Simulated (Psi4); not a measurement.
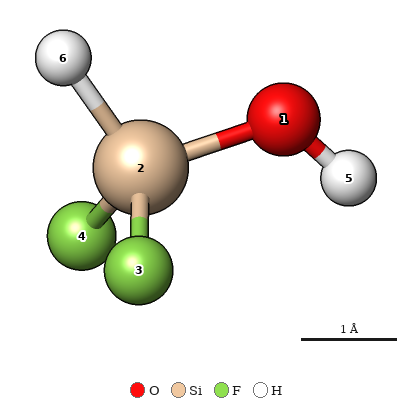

Fig. 1: The input geometry (ball-and-stick view, seen at a tilt; atoms are numbered from 1 in the order of the input). Bond lengths as drawn: F–Si 1.58 Å, H–O 0.96 Å, H–Si 1.46 Å and O–Si 1.61 Å.

**SiH$_{2}$OF$_{2}$: single-point calculation**

- system: SiH$_{2}$OF$_{2}$, SMILES O[SiH](F)F
- method: TPSSh/6-311+G**, RKS (Psi4 1.11)

The geometry comes from this level: PBE0-D4/def2-TZVP.

Input file (calc.dat)
```
memory 1.6 GB

molecule {
  0 1
  O      0.027700     1.137900    -0.556400
  Si     0.121400    -0.236200     0.285200
  F      0.731800    -1.405100    -0.592400
  F     -1.315500    -0.739700     0.722100
  H     -0.477400     1.183000    -1.369500
  H      0.954100    -0.003800     1.464900
  units angstrom
  symmetry c1
}

set basis 6-311+G**
set scf_type df
set guess sap

E, wfn = energy('tpssh', return_wfn=True)
print_variables()
```

Run on 1 thread of Intel Xeon @ 2.50GHz (Skylake/Cascade Lake), 12 GiB of memory available, shared host.

Launch command:
```bash
psi4 calc.dat calc.out -n 1
```

Output
```
Psi4 1.11 release

   => Loading Basis Set <=

    Name: 6-311+G**
    Role: ORBITAL
    Keyword: BASIS

         ---------------------------------------------------------
                                   SCF
                              RKS Reference
                        1 Threads,   1525 MiB Core
         ---------------------------------------------------------

  ==> Geometry <==

    Molecular point group: c1
    Full point group: C1

    Geometry (in Angstrom), charge = 0, multiplicity = 1:

       Center              X                  Y                   Z               Mass
    ------------   -----------------  -----------------  -----------------  -----------------
         O            0.108304111898     1.470901350789    -0.575923749077    15.994914619570
         SI           0.202004111898     0.096801350789     0.265676250923    27.976926534650
         F            0.812404111898    -1.072098649211    -0.611923749077    18.998403162730
         F           -1.234895888102    -0.406698649211     0.702576250923    18.998403162730
         H           -0.396795888102     1.516001350789    -1.389023749077     1.007825032230
         H            1.034704111898     0.329201350789     1.445376250923     1.007825032230

  Running in c1 symmetry.

  Rotational constants: A =      0.23987  B =      0.22862  C =      0.13559 [cm^-1]
  Rotational constants: A =   7191.16528  B =   6853.78269  C =   4064.84234 [MHz]
  Nuclear repulsion =  188.413949648360358

  Charge       = 0
  Multiplicity = 1
  Electrons    = 42
  Nalpha       = 21
  Nbeta        = 21

  ==> Algorithm <==

  SCF Algorithm Type is DF.
  DIIS enabled.
  MOM disabled.
  Fractional occupation disabled.
  Guess Type is SAP.
  Energy threshold   = 1.00e-06
  Density threshold  = 1.00e-06
  Integral threshold = 1.00e-12

  ==> Primary Basis <==

  Basis Set: 6-311+G**
    Blend: 6-311+G**
    Number of shells: 52
    Number of basis functions: 108
    Number of Cartesian functions: 112
    Spherical Harmonics?: true
    Max angular momentum: 2

  ==> DFT Potential <==

   => LibXC <=

    Version 7.1.2

   => Composite Functional: TPSSH <=

    TPSSh Hyb-GGA Exchange-Correlation Functional

    Deriv               =              1
    GGA                 =           TRUE
    Meta                =           TRUE

    Exchange Hybrid     =           TRUE
    MP2 Hybrid          =          FALSE

   => Exchange Functionals <=

    0.9000   Tao, Perdew, Staroverov & Scuseria

   => Exact (HF) Exchange <=

    0.1000               HF

   => Correlation Functionals <=

    1.0000   Tao, Perdew, Staroverov & Scuseria

   => LibXC Density Thresholds  <==

    XC_HYB_MGGA_XC_TPSSH:  1.00E-15

   => Molecular Quadrature <=

    Radial Scheme          =       TREUTLER
    Pruning Scheme         =           NONE
    Nuclear Scheme         =       TREUTLER

    Blocking Scheme        =         OCTREE
    BS radius alpha        =              1
    Pruning alpha          =              1
    Radial Points          =             75
    Spherical Points       =            302
    Total Points           =         131691
    Total Blocks           =           1058
    Max Points             =            256
    Max Functions          =            106
    Weights Tolerance      =       1.00E-15

   => Loading Basis Set <=

    Name: (6-311+G** AUX)
    Role: JKFIT
    Keyword: DF_BASIS_SCF

  ==> Integral Setup <==

  DFHelper Memory: AOs need 0.049 GiB; user supplied 0.363 GiB.
  SCF_SUBTYPE=INCORE selected. In-core MEM_DF algorithm will be used.
  Using in-core AOs.

  ==> MemDFJK: Density-Fitted J/K Matrices <==

    J tasked:                   Yes
    K tasked:                   Yes
    wK tasked:                   No
    Memory [MiB]:               371
    Algorithm:                 Core
    Schwarz Cutoff:           1E-12
    Mask sparsity (%):       2.0748
    Fitting Condition:        1E-10

   => Auxiliary Basis Set <=

  Basis Set: (6-311+G** AUX)
    Blend: HEAVY-AUG-CC-PVTZ-JKFIT
    Number of shells: 152
    Number of basis functions: 518
    Number of Cartesian functions: 643
    Spherical Harmonics?: true
    Max angular momentum: 4

  Cached 100.0% of DFT collocation blocks in 0.755 [GiB].

  Minimum eigenvalue in the overlap matrix is 1.1518613418E-03.
  Reciprocal condition number of the overlap matrix is 1.6309104145E-04.
    Using symmetric orthogonalization.

  ==> Pre-Iterations <==

  ==> SAP guess <==

   => Molecular Quadrature <=

    Radial Scheme          =       TREUTLER
    Pruning Scheme         =           NONE
    Nuclear Scheme         =       TREUTLER

    Blocking Scheme        =         OCTREE
    BS radius alpha        =              1
    Pruning alpha          =              1
    Radial Points          =             75
    Spherical Points       =            302
    Total Points           =         131691
    Total Blocks           =           1058
    Max Points             =            256
    Max Functions          =            106
    Weights Tolerance      =       1.00E-15

   -------------------------------------------------------
    Irrep   Nso     Nmo     Nalpha   Nbeta   Ndocc  Nsocc
   -------------------------------------------------------
     A        108     108      21      21      21       0
   -------------------------------------------------------
    Total     108     108      21      21      21       0
   -------------------------------------------------------

  ==> Iterations <==

                           Total Energy        Delta E     RMS |[F,P]|

   @DF-RKS iter   1:  -565.42317460836830   -5.65423e+02   1.24762e-02 ADIIS/DIIS
   @DF-RKS iter   2:  -564.54506632461812    8.78108e-01   1.62276e-02 ADIIS/DIIS
   @DF-RKS iter   3:  -565.81149873243965   -1.26643e+00   3.89686e-03 ADIIS/DIIS
   @DF-RKS iter   4:  -565.86467029044684   -5.31716e-02   1.82755e-03 ADIIS/DIIS
   @DF-RKS iter   5:  -565.87451103530293   -9.84074e-03   6.68511e-04 ADIIS/DIIS
   @DF-RKS iter   6:  -565.87605106259184   -1.54003e-03   1.11905e-04 ADIIS/DIIS
   @DF-RKS iter   7:  -565.87609385928749   -4.27967e-05   1.28876e-05 DIIS
   @DF-RKS iter   8:  -565.87609433621355   -4.76926e-07   1.87674e-06 DIIS
   @DF-RKS iter   9:  -565.87609435111665   -1.49031e-08   2.73690e-07 DIIS
  Energy and wave function converged.

  ==> Post-Iterations <==

   Electrons on quadrature grid:
      Ntotal   =   41.9999452275 ; deviation = -5.477e-05

    Orbital Energies [Eh]
    ---------------------

    Doubly Occupied:

       1A    -66.064593     2A    -24.608289     3A    -24.608258
       4A    -19.087005     5A     -5.299083     6A     -3.648792
       7A     -3.647986     8A     -3.644316     9A     -1.199476
      10A     -1.179555    11A     -1.025291    12A     -0.591425
      13A     -0.523828    14A     -0.488151    15A     -0.468458
      16A     -0.447367    17A     -0.425857    18A     -0.410692
      19A     -0.378894    20A     -0.373530    21A     -0.348744

    Virtual:

      22A     -0.016774    23A      0.015527    24A      0.017966
      25A      0.026847    26A      0.076891    27A      0.083145
      28A      0.100177    29A      0.108453    30A      0.121886
      31A      0.177465    32A      0.179590    33A      0.194981
      34A      0.221894    35A      0.228582    36A      0.270754
      37A      0.280359    38A      0.287110    39A      0.300634
      40A      0.305226    41A      0.316880    42A      0.325717
      43A      0.337660    44A      0.393664    45A      0.412950
      46A      0.437820    47A      0.478140    48A      0.590961
      49A      0.593233    50A      0.631519    51A      0.866238
      52A      0.904174    53A      0.946114    54A      1.020878
      55A      1.026980    56A      1.066272    57A      1.184106
      58A      1.191695    59A      1.206989    60A      1.275755
      61A      1.310618    62A      1.329388    63A      1.352733
      64A      1.354517    65A      1.394806    66A      1.399788
      67A      1.469032    68A      1.554045    69A      1.571686
      70A      1.686167    71A      1.913004    72A      1.968182
      73A      2.023129    74A      2.077154    75A      2.515958
      76A      2.757927    77A      2.870760    78A      3.010954
      79A      3.075501    80A      3.325124    81A      3.750262
      82A      3.756371    83A      3.758846    84A      3.765019
      85A      3.767944    86A      3.783078    87A      3.828490
      88A      3.845456    89A      3.907482    90A      4.091434
      91A      4.244701    92A      4.946610    93A      5.005176
      94A      5.469824    95A      5.750267    96A      6.276562
      97A      6.288588    98A      6.318935    99A      6.351149
     100A      6.369386   101A      6.381320   102A     11.393595
     103A     11.417222   104A     11.448262   105A     50.030362
     106A     66.984332   107A     67.000625   108A    141.458057

    Final Occupation by Irrep:
              A
    DOCC [    21 ]
    NA   [    21 ]
    NB   [    21 ]

  @DF-RKS Final Energy:  -565.87609435111665

   => Energetics <=

    Nuclear Repulsion Energy =            188.4139496483603580
    One-Electron Energy =               -1159.9624815917113665
    Two-Electron Energy =                 452.1070977866175440
    DFT Exchange-Correlation Energy =     -46.4346601943832056
    Empirical Dispersion Energy =           0.0000000000000000
    VV10 Nonlocal Energy =                  0.0000000000000000
    Total Energy =                       -565.8760943511167625

Computation Completed

Properties will be evaluated at   0.000000,   0.000000,   0.000000 [a0]

Properties computed using the SCF density matrix

 Multipole Moments:

 ------------------------------------------------------------------------------------
     Multipole            Electronic (a.u.)      Nuclear  (a.u.)        Total (a.u.)
 ------------------------------------------------------------------------------------

 L = 1.  Multiply by 2.5417464519 to convert [e a0] to [Debye]
 Dipole X            :         -1.0500024            1.0015033           -0.0484991
 Dipole Y            :         -2.7576133            3.1340290            0.3764157
 Dipole Z            :         -0.2390423           -0.0296639           -0.2687062
 Magnitude           :                                                    0.4650204

 ------------------------------------------------------------------------------------

	total time  =         12 seconds =       0.20 minutes

  Variable Map:
  ----------------------------------------------------------------------------
  "CURRENT ENERGY"              =>    -565.876094351117
  "CURRENT REFERENCE ENERGY"    =>    -565.876094351117
  "DD SOLVATION ENERGY"         =>       0.000000000000
  "DFT FUNCTIONAL TOTAL ENERGY" =>    -565.876094351117
  "DFT TOTAL ENERGY"            =>    -565.876094351117
  "DFT VV10 ENERGY"             =>       0.000000000000
  "DFT XC ENERGY"               =>     -46.434660194383
  "GRID ELECTRONS ALPHA"        =>      20.999972613764
  "GRID ELECTRONS BETA"         =>      20.999972613764
  "GRID ELECTRONS TOTAL"        =>      41.999945227529
  "NUCLEAR REPULSION ENERGY"    =>     188.413949648360
  "ONE-ELECTRON ENERGY"         =>   -1159.962481591711
  "PCM POLARIZATION ENERGY"     =>       0.000000000000
  "PE ENERGY"                   =>       0.000000000000
  "SCF ITERATION ENERGY"        =>    -565.876094351117
  "SCF ITERATIONS"              =>       9.000000000000
  "SCF TOTAL ENERGY"            =>    -565.876094351117
  "TWO-ELECTRON ENERGY"         =>     452.107097786618
  "XC GRID RADIAL POINTS"       =>      75.000000000000
  "XC GRID SPHERICAL POINTS"    =>     302.000000000000
  "XC GRID TOTAL POINTS"        =>  131691.000000000000

  Array Variable Map:
  ----------------------------------------------------------------------------
  "CURRENT DIPOLE"              =>      -0.048499111766 ... -0.268706176471 1 by 3
  "SCF DIPOLE"                  =>      -0.048499111766 ... -0.268706176471 1 by 3
  "SCF TOTAL ENERGIES"          =>    -565.423174608368 ... -565.876094351117 1 by 9

    Psi4 run time: 0:00:11.59
```

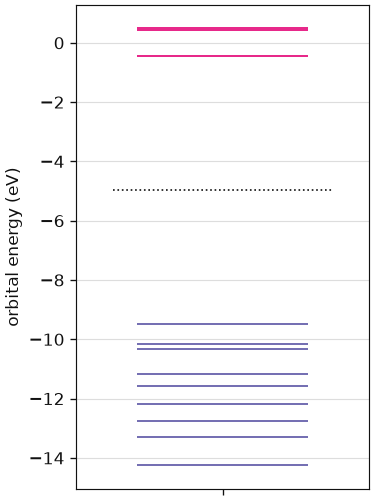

Fig. 2: Orbital energies near the frontier; the dotted line parts filled from empty levels, and levels within 0.02 eV of each other stand side by side. Highest filled −9.49 eV, lowest empty −0.46 eV, 9.03 eV apart.

Results in brief

| quantity | value |
| --- | --- |
| outcome | converged |
| total energy | −565.876094 hartree |
| basis functions | 108 |
| HOMO | −9.49 eV |
| LUMO | −0.46 eV |
| dipole moment | 1.18 D |
| wall time | 13 s |
| peak memory | 1 GiB |
